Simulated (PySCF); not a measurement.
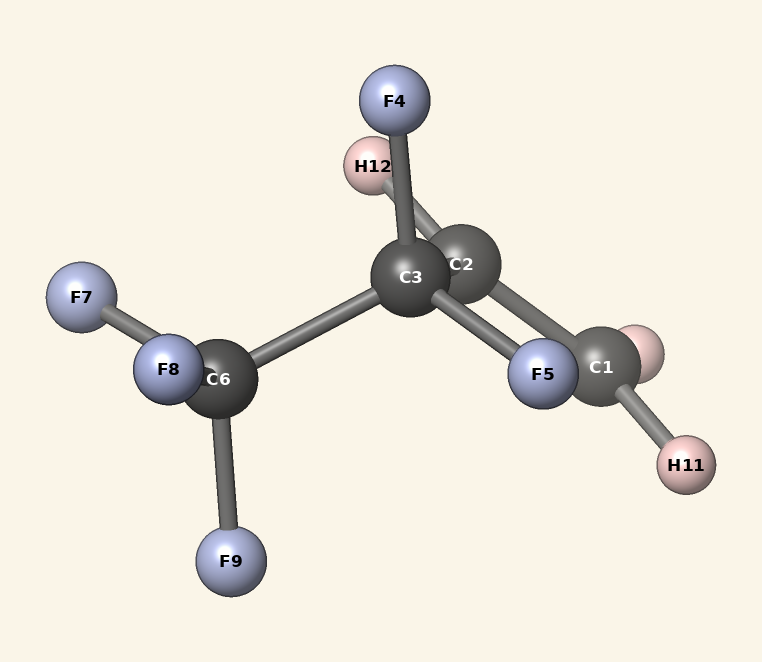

C2 lies behind C3. The molecule seen a little off the C3–C2 bond, C3 in front. Distant atoms are faded towards the background colour. The geometry was computed by an optimisation with PBE0-D3(BJ)/def2-SVP. No frequency run is at hand to confirm it as a minimum.

### What is the torsion angle F4–C3–C2–C1? The sign is positive where the front bond must turn clockwise to cover the back bond.

132°, anticlinal.

The PBE0-D3(BJ)/def2-SVP geometry optimisation behind this (12 atoms in its input) took 74 s of wall time on one thread (processor not recorded).
